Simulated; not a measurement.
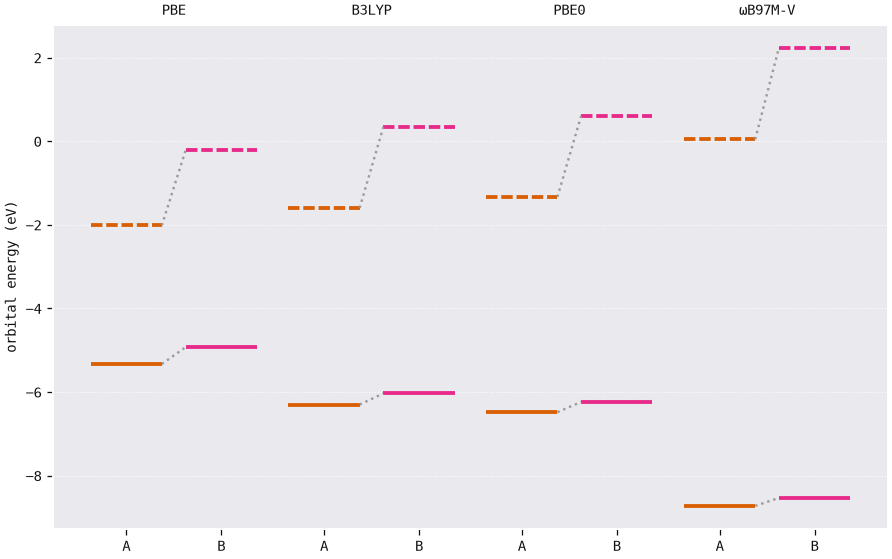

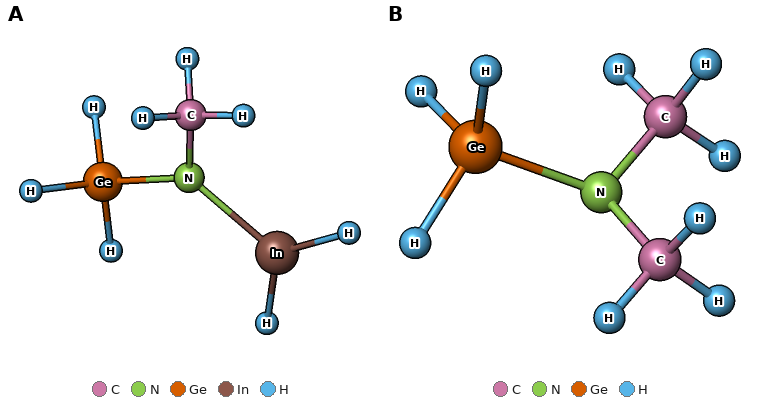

One change: A, CH₈GeInN (SMILES C[N]([GeH3])[InH2]), becomes B, C₂H₉GeN (SMILES C[N](C)[GeH3]). InH₂ on N is replaced by CH₃. HOMO (solid) and LUMO (dashed) computed in def2-TZVPP at PBE0-D4/def2-TZVP geometries, both minima by their frequencies, gas phase. Empty levels above zero depend strongly on the basis.

**What does the change do to HOMO and LUMO?**

PBE: the HOMO rises by 0.40 eV, the LUMO rises by 1.80 eV, and the separation goes from 3.32 to 4.71 eV. B3LYP: the HOMO rises by 0.27 eV, the LUMO rises by 1.94 eV, and the separation goes from 4.71 to 6.38 eV. PBE0: the HOMO rises by 0.25 eV, the LUMO rises by 1.94 eV, and the separation goes from 5.15 to 6.84 eV. ωB97M-V: the HOMO rises by 0.19 eV, the LUMO rises by 2.19 eV, and the separation goes from 8.77 to 10.77 eV.

**Do the functionals agree on the effect?**

They agree on the direction for both levels; the HOMO shift lies between 0.19 and 0.40 eV and the LUMO shift between 1.80 and 2.19 eV, while the separations themselves differ by up to 6.1 eV between functionals.

Caveats: core potentials past krypton; spin-orbit coupling is left out, and with In it can shift these values.
